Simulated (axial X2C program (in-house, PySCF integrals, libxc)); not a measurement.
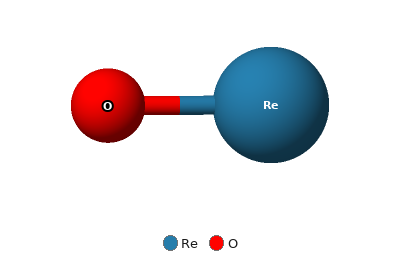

*The molecule at the reference distance of 1.727 Å.*

ReO: relativistic diatomic calculation

ReO, single determinant with Ω = 5/2. Level asked for: PBE0, two-component X2C with atomic mean-field Coulomb and Gaunt terms, Re dyall-cv3z, O dyall-av3z (cores contracted) (axial X2C program (in-house, PySCF integrals, libxc)).

Input:
```
{"zs": [75, 8], "q": 0, "bas": ["dyall-cv3z", "dyall-av3z"], "levels": ["PBE0", "HF", "BLYP"], "cc": true, "r0": 1.76, "thr": -2.0, "nmax": 90, "npts": 10, "nst": 2, "ntry": 6}
```

The line is the task of a batch: nuclear charges, charge, bases, the levels to run, a first guess of the distance and further settings. This report covers PBE0 with spin-orbit coupling. The log is that of the reference distance 1.727 Å.

Hardware: 1 thread of Arm Neoverse V1, 24 GiB of memory available, shared host.

Launched within a batch (the task file carries these settings):
```bash
python <driver script> task.json out
```

The program's output:
```
two-component X2C + atomic mean field  PBE0
basis functions 239  fitting functions 1175  grid points 5080
iter        total energy     max residual
   1     -16755.099841841     7.21e+01
   2     -16767.905282292     1.02e-01
   3     -16766.034549608     4.36e-01
   4     -16767.919537462     8.39e-02
   5     -16768.101826640     9.08e-03
   6     -16768.102050934     1.05e-02
   7     -16768.103931111     4.46e-03
   8     -16768.104216630     1.06e-03
   9     -16768.104240202     2.33e-04
  10     -16768.104243471     2.01e-04
  11     -16768.104246268     1.54e-04
  12     -16768.104248732     8.98e-05
  13     -16768.104249985     3.78e-05
  14     -16768.104250376     1.24e-05
  15     -16768.104250448     7.35e-06
  16     -16768.104250468     3.65e-06
  17     -16768.104250472     2.43e-06
  18     -16768.104250474     7.84e-07
  19     -16768.104250474     3.36e-07
converged
one-electron -23352.31549683  Coulomb 6760.07284116  exact exchange -84.86594706  xc functional -260.14903071  nuclear repulsion 183.84848092  atomic mean-field constant -14.69509795
```

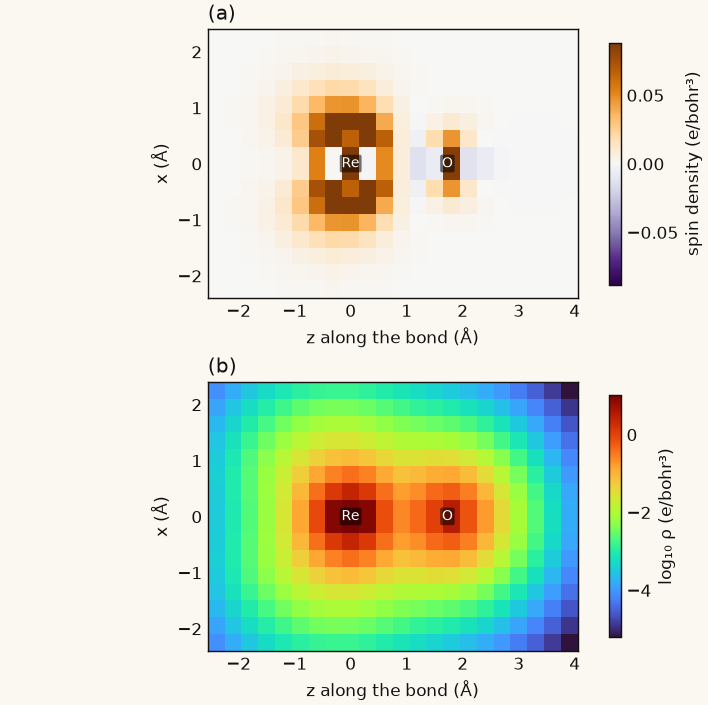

*(a) spin density; (b) electron density on a logarithmic scale, in a plane that holds the axis, at 1.73 Å, on points 0.3 Å apart (one half computed, the other mirrored); the structure near the nuclei is finer than these points.*

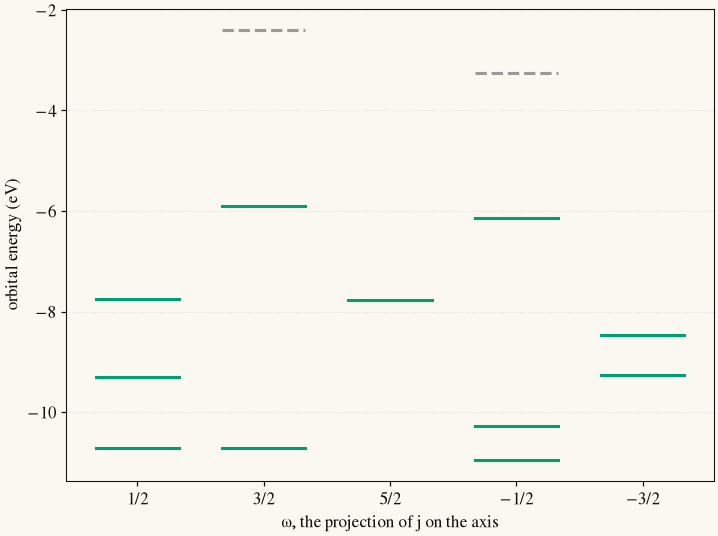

*Orbital energies near the frontier at 1.73 Å, filled (solid) and empty (dashed).*

The highest filled spinor (3/2; 54 % Re d, 27 % O p) lies at −5.90 eV, the lowest empty one (−1/2; 60 % Re s, 16 % Re d) at −3.25 eV.

Outcome:

- outcome: 1 of 5 points not converged
- wall time: 21 s

Diagnosis:

1 of the 5 points of the curve did not converge at the level reported and have no energy. The SCF at the reference distance, whose log is shown, did converge. The curve is incomplete.
